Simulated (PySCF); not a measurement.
# Run report: CH7BN (charge −1), single-point calculation

- system: CH7BN, charge −1, SMILES [BH3-]NC
- method: N12/6-31G*, RKS, dispersion D3(0) (PySCF 2.14.0)

The geometry comes from this level: GFN2-xTB.

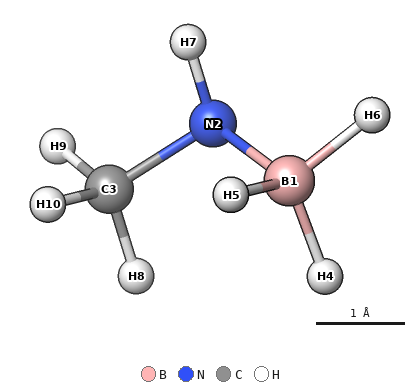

Fig. 1: The structure as given in the input (ball-and-stick view, seen at a tilt; atoms are numbered from 1 in the order of the input). Bond lengths as drawn: B–H 1.22 to 1.25 Å, B–N 1.56 Å, C–H 1.09 to 1.12 Å, C–N 1.43 Å and H–N 1.02 Å.

Input file (calc.py)
```python
from pyscf import gto, dft
from pyscf import df

system = gto.Mole()
system.atom = [
    ('B', (-0.863510, 0.696080, -0.619140)),
    ('N', (-0.175900, 0.193280, 0.689290)),
    ('C', (0.771350, -0.858060, 0.473160)),
    ('H', (-1.509320, -0.219350, -1.110110)),
    ('H', (-0.017410, 1.087240, -1.447470)),
    ('H', (-1.600300, 1.629740, -0.330240)),
    ('H', (0.312060, 0.982590, 1.109870)),
    ('H', (0.243410, -1.711360, 0.037940)),
    ('H', (1.234400, -1.190240, 1.421800)),
    ('H', (1.605220, -0.609910, -0.225090)),
]
system.charge = -1
system.verbose = 3
system.max_memory = 1860
system.basis = '6-31g*'
system.build()

calc0 = dft.RKS(system)
calc0.xc = 'n12'
calc0 = calc0.density_fit(auxbasis=df.aug_etb(system, beta=2.0))
calc0.disp = 'd3zero'
calc0.kernel()

e_final = calc0.e_tot
print('Final energy', e_final)
calc0.analyze()
```

Run on 1 thread of Arm Neoverse N1, 24 GiB of memory available, shared host.

Command:
```bash
OMP_NUM_THREADS=1 python calc.py
```

What the program printed
```
converged SCF energy = -121.870456573148
Final energy -121.87045657314815
**** MO energy ****
MO #1   energy= -13.7529056609944  occ= 2
MO #2   energy= -9.7642721996596   occ= 2
MO #3   energy= -6.26585747720341  occ= 2
MO #4   energy= -0.552604338576249 occ= 2
MO #5   energy= -0.373360973273989 occ= 2
MO #6   energy= -0.215264660486147 occ= 2
MO #7   energy= -0.183031096869573 occ= 2
MO #8   energy= -0.154514685838332 occ= 2
MO #9   energy= -0.12685832561343  occ= 2
MO #10  energy= -0.0489539300179285 occ= 2
MO #11  energy= -0.00845886420691677 occ= 2
MO #12  energy= 0.00271288547007531 occ= 2
MO #13  energy= 0.0704394211234631 occ= 2
MO #14  energy= 0.266136699427108  occ= 0
MO #15  energy= 0.307672072242529  occ= 0
MO #16  energy= 0.31931328347483   occ= 0
MO #17  energy= 0.337721367193897  occ= 0
MO #18  energy= 0.38971526891067   occ= 0
MO #19  energy= 0.410642552614992  occ= 0
MO #20  energy= 0.413459153156751  occ= 0
MO #21  energy= 0.425140245282688  occ= 0
MO #22  energy= 0.446105084999564  occ= 0
MO #23  energy= 0.660684440630435  occ= 0
MO #24  energy= 0.666783616114799  occ= 0
MO #25  energy= 0.708886896035338  occ= 0
MO #26  energy= 0.734702418423329  occ= 0
MO #27  energy= 0.748599823462475  occ= 0
MO #28  energy= 0.809553395212385  occ= 0
MO #29  energy= 0.900415983736595  occ= 0
MO #30  energy= 0.962911307017952  occ= 0
MO #31  energy= 0.975444257038007  occ= 0
MO #32  energy= 1.0065846556648    occ= 0
MO #33  energy= 1.06922751749554   occ= 0
MO #34  energy= 1.08157057734256   occ= 0
MO #35  energy= 1.09200956976966   occ= 0
MO #36  energy= 1.10340386565959   occ= 0
MO #37  energy= 1.13403623160103   occ= 0
MO #38  energy= 1.15863144637029   occ= 0
MO #39  energy= 1.17948433199063   occ= 0
MO #40  energy= 1.41508733358034   occ= 0
MO #41  energy= 1.48174291761314   occ= 0
MO #42  energy= 1.55446767587202   occ= 0
MO #43  energy= 1.6403332722522    occ= 0
MO #44  energy= 1.81173244761477   occ= 0
MO #45  energy= 1.88685436412106   occ= 0
MO #46  energy= 1.93138390377029   occ= 0
MO #47  energy= 2.02013919383153   occ= 0
MO #48  energy= 2.05531144545722   occ= 0
MO #49  energy= 2.16425039153266   occ= 0
MO #50  energy= 2.21964830156448   occ= 0
MO #51  energy= 2.24279805864104   occ= 0
MO #52  energy= 2.40976838166764   occ= 0
MO #53  energy= 2.51778414757084   occ= 0
MO #54  energy= 2.5828326149118    occ= 0
MO #55  energy= 2.71683049395173   occ= 0
MO #56  energy= 2.85347388524332   occ= 0
 ** Mulliken atomic charges  **
charge of    0B =     -0.41151
charge of    1N =     -0.41037
charge of    2C =     -0.19854
charge of    3H =     -0.08684
charge of    4H =     -0.11748
charge of    5H =     -0.08574
charge of    6H =      0.15583
charge of    7H =      0.08155
charge of    8H =      0.04322
charge of    9H =      0.02989

WARN: System has nonzero charge -1; the dipole moment is origin-dependent.
Location of origin: [0. 0. 0.]

Dipole moment(X, Y, Z, Debye):  3.67001, -2.06801,  2.07024
```

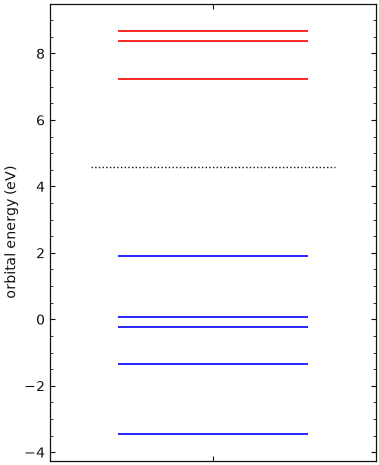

Fig. 2: Orbital energies near the frontier; the dotted line parts filled from empty levels, and levels within 0.02 eV of each other stand side by side. Highest filled 1.92 eV, lowest empty 7.24 eV, 5.32 eV apart.

Results in brief

```json
{"quantity": "outcome", "value": "converged"}
{"quantity": "total energy", "value": "−121.870457 hartree"}
{"quantity": "dispersion energy", "value": "−0.004921 hartree"}
{"quantity": "basis functions", "value": "56"}
{"quantity": "HOMO", "value": "1.92 eV"}
{"quantity": "LUMO", "value": "7.24 eV"}
{"quantity": "wall time", "value": "7.8 s"}
{"quantity": "peak memory", "value": "0.28 GiB"}
```
